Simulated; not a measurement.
**C$_{2}$H$_{6}$MoS$_{2}$ (SMILES [CH3][Mo]([CH3])(=[S])=[S]): density, localisation and related maps**

The calculation's input:

```
crystal:
  periodic: [false, false, false]
  atoms:
    - {symbol: C, position_ang: [-1.729569, 0.541074, 0.385350]}
    - {symbol: C, position_ang: [1.533551, -0.654242, 0.528123]}
    - {symbol: Mo, position_ang: [0.082599, 0.309778, -0.603710]}
    - {symbol: S, position_ang: [-0.261308, -0.835754, -2.327789]}
    - {symbol: S, position_ang: [0.803053, 2.219264, -1.091389]}
    - {symbol: H, position_ang: [-2.096991, -0.466800, 0.647698]}
    - {symbol: H, position_ang: [-1.536633, 1.130666, 1.299095]}
    - {symbol: H, position_ang: [-2.493316, 1.055000, -0.217573]}
    - {symbol: H, position_ang: [2.489253, -0.779605, -0.002810]}
    - {symbol: H, position_ang: [1.138153, -1.650203, 0.795674]}
    - {symbol: H, position_ang: [1.703630, -0.050459, 1.437024]}
basis:
  gaussian: {orbitals: def2-TZVPD}
output: {forces: true, orbitals: {seedname: orbitals}}
hamiltonian: {xc: pbe0}
```

Command:

```sh
dft run input.yaml --threads 2 --pin off --max-ram 5220MiB --events-out events.jsonl --progress --plain --runs-dir runs
```

Geometry: PBE0-D4/def2-SVP; core potentials replace the inner electrons of Mo.

Level of theory: isolated molecule in a Gaussian basis; Kohn-Sham density functional theory, functional PBE0.

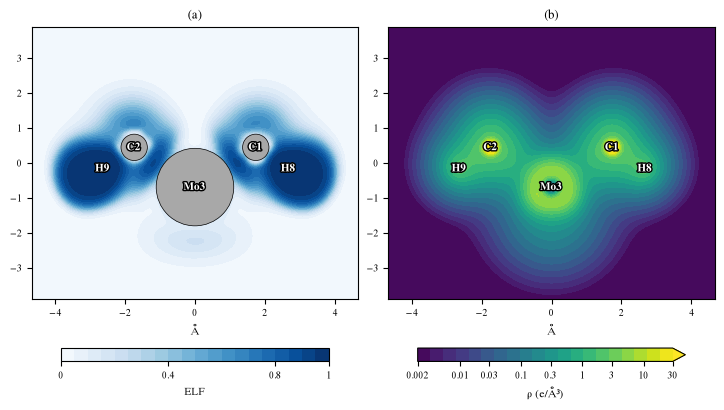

Figure 1. (a) ELF; (b) electron density on the plane of atoms C1, Mo3 and C2. Grey discs cover the atomic cores in the ELF map.

Interpret the plot.

The section cuts through C, Mo and H sites. C–Mo (2.08 Å): ρ is about 0.96 e/Å³ halfway; the ELF peaks at about 0.90 in the valence shell of C, 0.7 Å from its nucleus, and is about 0.55 at the midpoint. C–H (1.10 Å): ρ at the midpoint is about 1.9 e/Å³; the ELF climbs to about 1 towards the hydrogen, as it does in any bond to H: an ordinary covalent bond to hydrogen.

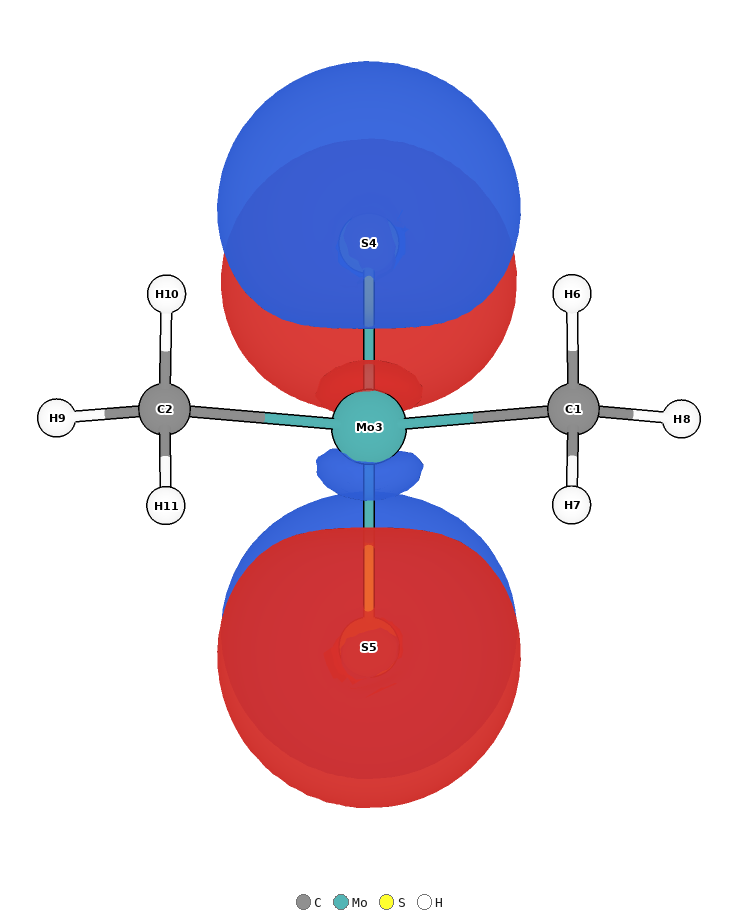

Figure 2. The HOMO at ±0.08 Å⁻³ᐟ² (red and blue are the two phases), seen from one side.

Describe this orbital and give its energy.

Its weight (Hirshfeld) is mainly on S4 (about 45 %), S5 (about 45 %) and Mo3 (about 10 %); largely a combination of lone pairs on S4 and S5. Its energy is −7.17 eV.

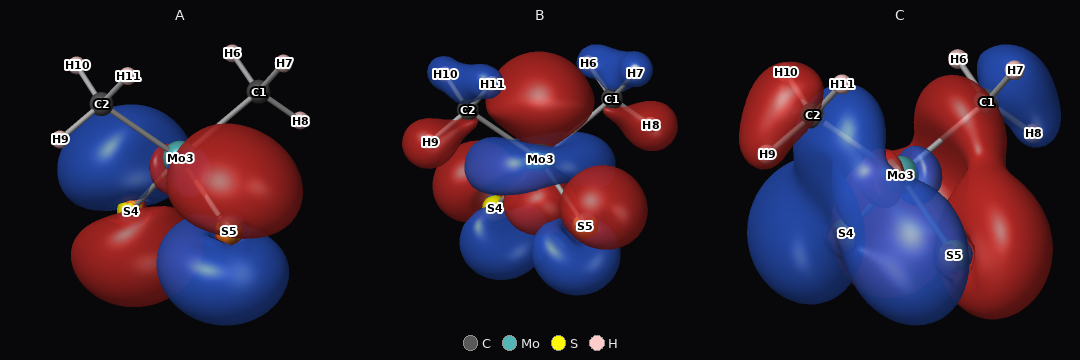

Figure 3. Three frontier orbitals at ±0.08 Å⁻³ᐟ² (red and blue are the two phases), in no order.

Order the three orbitals by energy and name them.

C is the HOMO−1 (−7.80 eV). It lies mainly on S4 (about 35 %), S5 (about 35 %), Mo3 (about 15 %), C2 (about 5 %) and C1 (about 5 %). A is the HOMO (−7.17 eV). By Hirshfeld shares it lies mainly on S4 (about 45 %), S5 (about 45 %) and Mo3 (about 10 %); largely a combination of lone pairs on S4 and S5. B is the LUMO (−3.22 eV). It lies mainly on Mo3 (about 55 %), S4 (about 15 %) and S5 (about 15 %).

What is the HOMO–LUMO gap?

3.95 eV between the orbital energies.

Time and hardware: the run behind this (11 atoms in its input) took 16 s (wall time) on 2 threads of Arm Neoverse V1. The host was shared, so the time is rough. The program was a development build.
